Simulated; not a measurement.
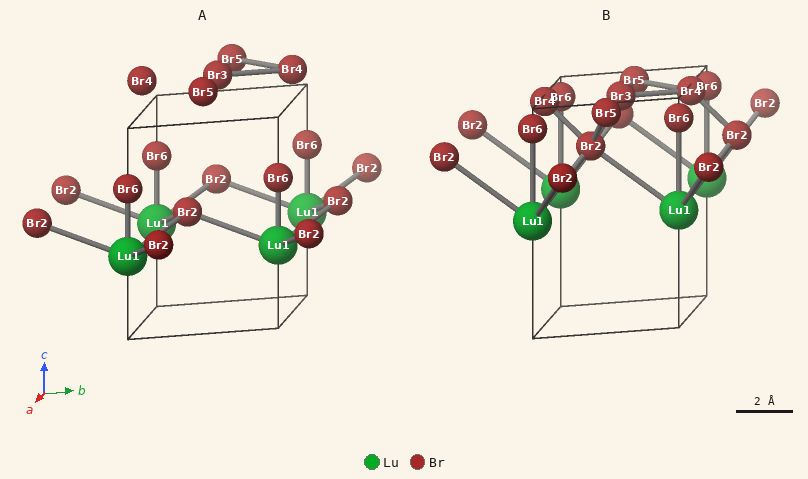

Two geometries of crystalline LuBr₅ (a generated structure, set up in P3m1) (coarse preliminary run), drawn at one scale. One is the start of a relaxation, the other its converged end. Style: ball-and-stick. Shown: the cell of the calculation, slightly off an axis.

The calculation used an electronic-structure code, DFT PBE, scalar-relativistic, plane waves, PAW. (plane-wave cutoff 420 eV; k-point mesh 6 × 6 × 2; occupations gaussian; smearing width 0.1 eV; no spin polarisation; cell and atoms relaxed; force threshold 0.04 eV/Å; at most 70 steps)

> Which one is relaxed?

Structure A is the relaxed one. The largest move relative to the cell is that of Br2, 1.88 Å along −c. Largest moves by element: Br 1.88 Å, Lu 0.92 Å. Cell: a = b 5.613 → 5.772 Å (+2.8 %), c 8.498 → 7.808 Å (−8.1 %). Volume −2.8 %. Near-neighbour distances that change, for instance: Br2–Br3 2.312 → 5.074 Å, Lu1–Br3 5.450 → 3.466 Å, Br3–Br6 2.837 → 4.452 Å, Lu1–Br6 3.413 → 2.498 Å. Near contacts open: Br2–Br3 (2.31 → 5.07 Å), Br2–Br4 (2.31 → 5.07 Å), Br2–Br5 (2.31 → 5.07 Å). The space group stays P3m1 (No. 156). The energy falls by 2087 meV per atom in 18 accepted moves (21 points after the start). Largest force component: 10 eV/Å at the start, 0.0056 eV/Å at the end. The pressure goes from 14.39 to 0.00 GPa. The line search rejected the trial steps at points 15, 16 of the run, counted from 0. The SCF was repeated once at an unchanged geometry on a basis and grid sized afresh for the cell, which shifted the energy by 0.1 meV per atom at most.

Limits of the set-up: the k-point mesh may be coarse for a cell with partly filled bands.

Timing: the PBE cell relaxation behind this (6 atoms in its input) took 4.3 min of wall time on one thread of Arm Neoverse V2, with a peak memory of 0.45 GiB. Command: `dft run input.yaml --threads 1 --pin off --max-ram 2560MiB --backend cpu --events-out ev --progress --plain --runs-dir out`. The host was shared, so the time is rough. The program was a development build.
